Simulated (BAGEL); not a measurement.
**singlet FH2OSi+: a chain of runs**

We compute the energy (singlet FH2OSi+, HF/def2-SV(P)), then state gradients and their coupling (doublet FH2OSi, CASSCF(3,3)/def2-SV(P)) of FH2OSi and its partners. 

The calculation is run with BAGEL 1.2.2.

## (1) The molecule

FH2OSi+: 5 atoms, total charge +1, spin state singlet. SMILES of the parent species: `O[SiH]F`. The shape was changed from the relaxed one by the stated rule. That shape belongs to the parent species and isn't relaxed for this state. At this shape the atoms don't form one bonded unit as the SMILES string has it.

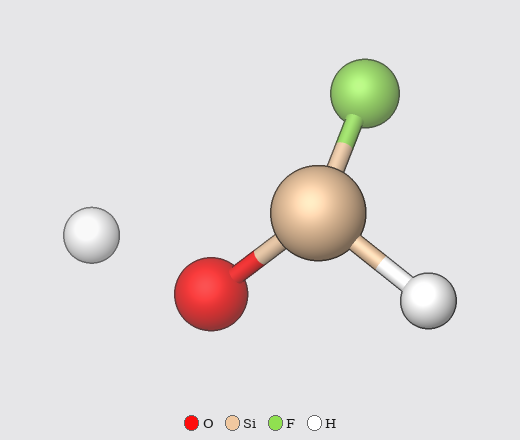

The structure, seen from a chosen angle (oxygen red, silicon light orange, fluorine green, hydrogen white).

## (2) The energy at HF/def2-SV(P) (density fitting with svp-jkfit) (run 1)

Contents of job.json:

```json
{ "bagel": [

{
  "title": "molecule",
  "basis": "def2-sv_p_.json",
  "df_basis": "svp-jkfit",
  "angstrom": false,
  "geometry": [
    { "atom": "O", "xyz": [ -0.26554243, -1.78457042, -0.46382950 ] },
    { "atom": "Si", "xyz": [  1.43351033,  0.35138701,  0.99012578 ] },
    { "atom": "F", "xyz": [  1.28819039,  2.99851537, -0.47667964 ] },
    { "atom": "H", "xyz": [ -2.95647652, -1.44582946, -0.63872743 ] },
    { "atom": "H", "xyz": [  4.08838657, -0.57136625,  0.82250708 ] }
  ]
},
{
  "title": "hf",
  "charge": 1
},
{
  "title": "print",
  "file": "orbitals.molden",
  "orbitals": true
}

]}
```

The basis set def2-SV(P) is read from a file made from the Basis Set Exchange's data (not shown).

Run with:

```sh
$ BAGEL_NUM_THREADS=1 BAGEL job.json > job.out
```

Output:

```text
* using 1 threads per process

  ===============================================================
  ===============================================================

  *** Geometry ***

  { "atom" : "O", "xyz" : [     -0.265542,     -1.784570,     -0.463830 ] },
  { "atom" : "Si", "xyz" : [      1.433510,      0.351387,      0.990126 ] },
  { "atom" : "F", "xyz" : [      1.288190,      2.998515,     -0.476680 ] },
  { "atom" : "H", "xyz" : [     -2.956477,     -1.445829,     -0.638727 ] },
  { "atom" : "H", "xyz" : [      4.088387,     -0.571366,      0.822507 ] },

  Number of auxiliary basis functions:      318

  Since a DF basis is specified, we compute 2- and 3-index integrals:
    o Being stored without compression. Storage requirement is 0.006 GB

  Number of basis functions:       50
  Number of electrons      :       33

    * METHOD: MOLECULE                             0.07

  *** RHF ***

  === Nuclear Repulsion ===
   108.0389134710

      * DIIS with orbital gradients will be used.

  === RHF iteration (def2-sv_p_.json) ===
      0       -463.52554297          0.03657293           0.01
      1       -463.62409610          0.03111699           0.01
      2       -463.79137318          0.00309138           0.01
      3       -463.79323686          0.00142242           0.01
      4       -463.79374166          0.00029787           0.01
      5       -463.79377813          0.00007600           0.01
      6       -463.79378161          0.00002145           0.01
      7       -463.79378190          0.00000586           0.01
      8       -463.79378193          0.00000248           0.01
      9       -463.79378193          0.00000124           0.01
     10       -463.79378193          0.00000059           0.01
     11       -463.79378193          0.00000021           0.01
     12       -463.79378193          0.00000008           0.01
     13       -463.79378193          0.00000003           0.01
     14       -463.79378193          0.00000001           0.01
     15       -463.79378193          0.00000000           0.01
    * SCF iteration converged.

    * Permanent dipole moment:
           (    0.778989,     0.445096,    -1.569301) a.u.

    * METHOD: HF                                   0.27

    * METHOD: PRINT                                0.01

  ===============================================================
```

Wall time 0.52 s (1 thread of Arm Neoverse V1, shared host).

## (3) Doublet neutral FH2OSi: state gradients and their coupling at CASSCF(3,3)/def2-SV(P) (density fitting with svp-jkfit, 2 states averaged) (run 2)

Contents of input.json:

```json
{ "bagel": [

{
  "title": "molecule",
  "basis": "def2-sv_p_.json",
  "df_basis": "svp-jkfit",
  "geometry": [
    { "atom": "O", "xyz": [    -0.26554243,    -1.78457042,    -0.46382950 ] },
    { "atom": "Si", "xyz": [     1.43351033,     0.35138701,     0.99012578 ] },
    { "atom": "F", "xyz": [     1.28819039,     2.99851537,    -0.47667964 ] },
    { "atom": "H", "xyz": [    -2.95647652,    -1.44582946,    -0.63872743 ] },
    { "atom": "H", "xyz": [     4.08838657,    -0.57136625,     0.82250708 ] }
  ]
},

{ "title": "hf", "charge": 1 },

{
  "title": "forces",
  "dipole": true,
  "grads": [
    { "title": "force", "target": 0 },
    { "title": "force", "target": 1 },
    { "title": "nacme", "target": 0, "target2": 1, "nacmtype": "full" }
  ],
  "method": [
    {
      "title": "casscf",
      "nstate": 2,
      "nact": 3,
      "nclosed": 15,
      "nspin": 1,
      "active": [15, 17, 18],
      "maxiter": 200,
      "natocc": true
    }
  ]
}

]}
```

The basis set def2-SV(P) is read from a file made from the Basis Set Exchange's data (not shown).

Run with:

```sh
$ BAGEL_NUM_THREADS=1 BAGEL input.json > input.out
```

Output:

```text
* using 1 threads per process

  ===============================================================
  ===============================================================

  *** Geometry ***

  { "atom" : "O", "xyz" : [     -0.265542,     -1.784570,     -0.463830 ] },
  { "atom" : "Si", "xyz" : [      1.433510,      0.351387,      0.990126 ] },
  { "atom" : "F", "xyz" : [      1.288190,      2.998515,     -0.476680 ] },
  { "atom" : "H", "xyz" : [     -2.956477,     -1.445829,     -0.638727 ] },
  { "atom" : "H", "xyz" : [      4.088387,     -0.571366,      0.822507 ] },

  Number of auxiliary basis functions:      318

  Since a DF basis is specified, we compute 2- and 3-index integrals:
    o Being stored without compression. Storage requirement is 0.006 GB

  Number of basis functions:       50
  Number of electrons      :       33

    * METHOD: MOLECULE                             0.07

  *** RHF ***

  === Nuclear Repulsion ===
   108.0389134710

      * DIIS with orbital gradients will be used.

  === RHF iteration (def2-sv_p_.json) ===
      0       -463.52554297          0.03657293           0.01
      1       -463.62409610          0.03111699           0.01
      2       -463.79137318          0.00309138           0.01
      3       -463.79323686          0.00142242           0.01
      4       -463.79374166          0.00029787           0.01
      5       -463.79377813          0.00007600           0.01
      6       -463.79378161          0.00002145           0.01
      7       -463.79378190          0.00000586           0.01
      8       -463.79378193          0.00000248           0.01
      9       -463.79378193          0.00000124           0.01
     10       -463.79378193          0.00000059           0.01
     11       -463.79378193          0.00000021           0.01
     12       -463.79378193          0.00000008           0.01
     13       -463.79378193          0.00000003           0.01
     14       -463.79378193          0.00000001           0.01
     15       -463.79378193          0.00000000           0.01
    * SCF iteration converged.

    * Permanent dipole moment:
           (    0.778989,     0.445096,    -1.569301) a.u.

    * METHOD: HF                                   0.28

  The gradients will be computed analytically.
  ---------------------------
      CASSCF calculation
  ---------------------------

    ==== Active orbitals : =====
         Orbital 15
         Orbital 17
         Orbital 18
    ============================

    * nstate   :      2
    * nclosed  :     15
    * nact     :      3
    * nvirt    :     32
  === CASSCF iteration (def2-sv_p_.json) ===

    * Using the second-order algorithm

      0  0      -464.08971221     1.45e-02      0.01
      0  1      -463.98063725     0.00e+00      0.01

      1  0      -464.11347974     6.47e-03      0.08
      1  1      -464.01609939     0.00e+00      0.08

      2  0      -464.12025397     4.03e-03      0.09
      2  1      -464.02010720     0.00e+00      0.09

      3  0      -464.12414927     2.01e-03      0.09
      3  1      -464.01948365     0.00e+00      0.09

      4  0      -464.12587352     9.10e-04      0.09
      4  1      -464.01856534     0.00e+00      0.09

      5  0      -464.12664052     3.93e-04      0.09
      5  1      -464.01796498     0.00e+00      0.09

      6  0      -464.12698732     1.67e-04      0.08
      6  1      -464.01765016     0.00e+00      0.08

      7  0      -464.12714397     7.09e-05      0.09
      7  1      -464.01749949     0.00e+00      0.09

      8  0      -464.12721392     3.01e-05      0.08
      8  1      -464.01743065     0.00e+00      0.08

      9  0      -464.12724477     1.28e-05      0.09
      9  1      -464.01740000     0.00e+00      0.09

     10  0      -464.12725826     5.49e-06      0.09
     10  1      -464.01738656     0.00e+00      0.09

     11  0      -464.12726411     2.35e-06      0.09
     11  1      -464.01738071     0.00e+00      0.09

     12  0      -464.12726664     1.01e-06      0.08
     12  1      -464.01737818     0.00e+00      0.08

     13  0      -464.12726773     4.31e-07      0.09
     13  1      -464.01737709     0.00e+00      0.09

     14  0      -464.12726820     1.85e-07      0.08
     14  1      -464.01737662     0.00e+00      0.08

     15  0      -464.12726840     7.93e-08      0.08
     15  1      -464.01737642     0.00e+00      0.08

     16  0      -464.12726849     3.40e-08      0.08
     16  1      -464.01737633     0.00e+00      0.08

     17  0      -464.12726853     1.46e-08      0.08
     17  1      -464.01737629     0.00e+00      0.08

     18  0      -464.12726854     6.27e-09      0.07
     18  1      -464.01737628     0.00e+00      0.07

    * Second-order optimization converged. *

     guess   0:   closed 1..                  open .1.
     guess   1:   closed 1..                  open ..1

  === FCI iteration ===

      0  0      -464.06044118     5.66e-02      0.00
      0  1      -463.93208396     4.56e-02      0.00

      1  0      -464.12204856     1.53e-02      0.00
      1  1      -463.99736266     3.00e-02      0.00

      2  0      -464.12710764     3.04e-03      0.00
      2  1      -464.01663453     6.61e-03      0.00

      3  0 *    -464.12726854     1.09e-15      0.00
      3  1 *    -464.01737628     1.36e-15      0.00

     * ci vector, state   0, <S^2> = 0.7500
       2a.     0.9162611055
       a2.     0.2905701687
       .a2     0.2060991326
       a.2    -0.1248663888
       2.a    -0.1135004759
       aba    -0.0570467345

     * ci vector, state   1, <S^2> = 0.7500
       2.a     0.7925491845
       aba    -0.3897520517
       aab    -0.3069111963
       .2a    -0.2898250839
       a2.    -0.1336905200
       2a.     0.1041326998
       baa    -0.0828408553
       a.2     0.0650293996
    * Permanent dipole moment: CASSCF unrelaxed dipole moment: 0
           (    0.297656,     0.172180,    -0.499774) a.u.

    * Permanent dipole moment: CASSCF unrelaxed dipole moment: 1
           (   -0.954297,    -0.091687,    -0.991463) a.u.

    * Permanent dipole moment: CASSCF unrelaxed dipole moment: 1 - 0
           (   -0.169829,    -0.039572,    -0.088431) a.u.

  * CASSCF dipole moments

    * State             0 :   (    0.297656,     0.172180,    -0.499774) a.u.

    * State             1 :   (   -0.954297,    -0.091687,    -0.991463) a.u.

    * Transition    1 - 0 :   (   -0.169829,    -0.039572,    -0.088431) a.u.
    * Oscillator strength :   0.002801 a.u.

    * Permanent dipole moment: Unrelaxed
           (    0.297656,     0.172180,    -0.499774) a.u.

  === CASSCF Z-vector iteration ===

         0      0.0009694152     0.0081377539      0.03
         1      0.0007893967     0.0066086479      0.03
         2      0.0005815774     0.0061659399      0.03
         3      0.0004384418     0.0069075834      0.03
         4      0.0004540688     0.0064733558      0.03
         5      0.0003875409     0.0047872123      0.03
         6      0.0002794434     0.0030691624      0.03
         7      0.0002087277     0.0011954414      0.03
         8      0.0001509524     0.0006869656      0.03
         9      0.0000987990     0.0004733669      0.03
        10      0.0000656866     0.0003899328      0.03
        11      0.0000379369     0.0003255579      0.03
        12      0.0000183577     0.0001541476      0.03
        13      0.0000083007     0.0000628782      0.03
        14      0.0000030418     0.0000151653      0.03
        15      0.0000009840     0.0000059668      0.03
        16      0.0000003377     0.0000032111      0.03
        17      0.0000001091     0.0000021485      0.03
        18      0.0000000592     0.0000012193      0.03
        19      0.0000000433     0.0000004829      0.03
        20      0.0000000180     0.0000001172      0.03
        21      0.0000000056     0.0000000344      0.03
        22      0.0000000015     0.0000000046      0.03
    * Permanent dipole moment: Relaxed
           (    0.517814,     0.309367,    -0.436057) a.u.

  * Nuclear energy gradient

    o Atom   0
        x          0.0596644828
        y          0.0231110481
        z          0.0335023998
    o Atom   1
        x         -0.0046086888
        y         -0.0224009993
        z         -0.0286637785
    o Atom   2
        x          0.0003140377
        y         -0.0057848731
        z          0.0080797735
    o Atom   3
        x         -0.0635369676
        y         -0.0007093265
        z         -0.0152318782
    o Atom   4
        x          0.0081671359
        y          0.0057841508
        z          0.0023134834
  * Gradient computed with                              1.13

    * Permanent dipole moment: Unrelaxed
           (   -0.954297,    -0.091687,    -0.991463) a.u.

  === CASSCF Z-vector iteration ===

         0      0.0009694156     0.0081377469      0.03
         1      0.0007893966     0.0066086460      0.03
         2      0.0005815771     0.0061659354      0.03
         3      0.0004384418     0.0069075789      0.03
         4      0.0004540688     0.0064733496      0.03
         5      0.0003875406     0.0047872092      0.03
         6      0.0002794432     0.0030691632      0.03
         7      0.0002087276     0.0011954425      0.03
         8      0.0001509523     0.0006869661      0.03
         9      0.0000987989     0.0004733668      0.03
        10      0.0000656865     0.0003899328      0.03
        11      0.0000379368     0.0003255580      0.03
        12      0.0000183576     0.0001541470      0.03
        13      0.0000083006     0.0000628772      0.03
        14      0.0000030418     0.0000151653      0.03
        15      0.0000009840     0.0000059669      0.03
        16      0.0000003377     0.0000032112      0.03
        17      0.0000001091     0.0000021485      0.03
        18      0.0000000592     0.0000012193      0.03
        19      0.0000000433     0.0000004829      0.03
        20      0.0000000180     0.0000001172      0.03
        21      0.0000000056     0.0000000344      0.03
        22      0.0000000015     0.0000000046      0.03
    * Permanent dipole moment: Relaxed
           (   -1.174455,    -0.228873,    -1.055180) a.u.

  * Nuclear energy gradient

    o Atom   0
        x         -0.0727792529
        y         -0.0082485427
        z         -0.0272371880
    o Atom   1
        x         -0.0007627312
        y          0.0254003209
        z          0.0488980236
    o Atom   2
        x         -0.0023472284
        y         -0.0025271776
        z         -0.0132459587
    o Atom   3
        x          0.0718934027
        y         -0.0057899484
        z          0.0048793970
    o Atom   4
        x          0.0039958099
        y         -0.0088346523
        z         -0.0132942738
  * Gradient computed with                              1.11

  === NACME evaluation ===

    * NACME Target states: 0 - 1
    * Energy gap is:       -2.9903208387 eV

    * Permanent dipole moment: Transition dipole moment between 0 - 1
           (   -0.169829,    -0.039572,    -0.088431) a.u.

    * Oscillator strength for transition between 0 - 1 -0.002801 a.u.

  === CASSCF Z-vector iteration ===

         0      0.0005566633     0.0044706584      0.03
         1      0.0002734747     0.0043691255      0.03
         2      0.0002076281     0.0040749784      0.03
         3      0.0002319960     0.0037068859      0.03
         4      0.0001903531     0.0025592710      0.03
         5      0.0001261638     0.0018055207      0.03
         6      0.0000846197     0.0008812357      0.03
         7      0.0000593092     0.0006539808      0.03
         8      0.0000446844     0.0004472381      0.03
         9      0.0000307853     0.0003053906      0.03
        10      0.0000215308     0.0001548166      0.03
        11      0.0000130123     0.0000798345      0.03
        12      0.0000076167     0.0000602774      0.03
        13      0.0000044732     0.0000323359      0.03
        14      0.0000020435     0.0000173208      0.03
        15      0.0000010933     0.0000107608      0.03
        16      0.0000006337     0.0000047030      0.03
        17      0.0000003046     0.0000026885      0.03
        18      0.0000001258     0.0000006497      0.03
        19      0.0000000397     0.0000002492      0.03
        20      0.0000000129     0.0000000936      0.03
        21      0.0000000043     0.0000000159      0.03
        22      0.0000000011     0.0000000047      0.03
    * Permanent dipole moment: Relaxed
           (   -0.227147,    -0.047036,    -0.099723) a.u.

  * Nuclear energy gradient

    o Atom   0
        x          0.1913274008
        y          0.0678107999
        z          0.0437653459
    o Atom   1
        x          0.0039095663
        y         -0.0640996159
        z         -0.0895562382
    o Atom   2
        x         -0.0046094205
        y         -0.0009142180
        z          0.0110660452
    o Atom   3
        x         -0.1813654996
        y          0.0088448231
        z          0.0187735044
    o Atom   4
        x         -0.0289038844
        y         -0.0114565884
        z          0.0171608743
  * Gradient computed with                              1.11

    * METHOD: FORCES                               4.88

  ===============================================================
```

Wall time 5.4 s (1 thread of Arm Neoverse V1, shared host).

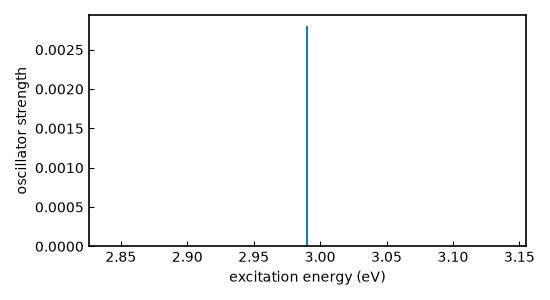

Vertical excitations as sticks.

## (4) Outcome

| quantity | value |
| --- | --- |
| run 1, HF/def2-SV(P): total energy | -463.79378 Eh |
| run 1, HF/def2-SV(P): HOMO energy | -20.77 eV |
| run 1, HF/def2-SV(P): LUMO energy | -7.64 eV |
| run 1, HF/def2-SV(P): HOMO–LUMO gap | 13.13 eV |
| doublet neutral FH2OSi: energy of the lowest of 2 roots | -464.12727 Eh |
| doublet neutral FH2OSi: largest force on an atom | 3.714 eV/Å |
| doublet neutral FH2OSi: lowest excitation energy within this active space | 2.99 eV |

In words: One bond (run 1, HF/def2-SV(P)) is far stretched, which a spin-restricted single reference describes badly; a broken-symmetry solution may lie lower.
